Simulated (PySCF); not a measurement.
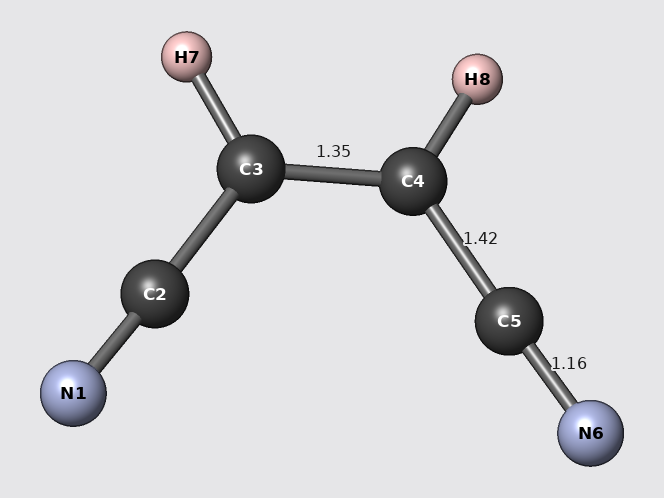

The numbers beside the sticks are distances in Å. Sticks don't show bond order. The computed structure is the end point of a PBE0-D3(BJ)/def2-SVP optimisation. No frequency run is at hand to confirm it as a minimum.

**Assign a bond order to each marked bond.**

C3–C4 double; C4–C5 single; C5–N6 triple.

**Give the structure as SMILES.**

N#C/C=C\C#N

Cost: the PBE0-D3(BJ)/def2-SVP geometry optimisation behind this (8 atoms in its input) took 20 s of wall time on one thread (processor not recorded).
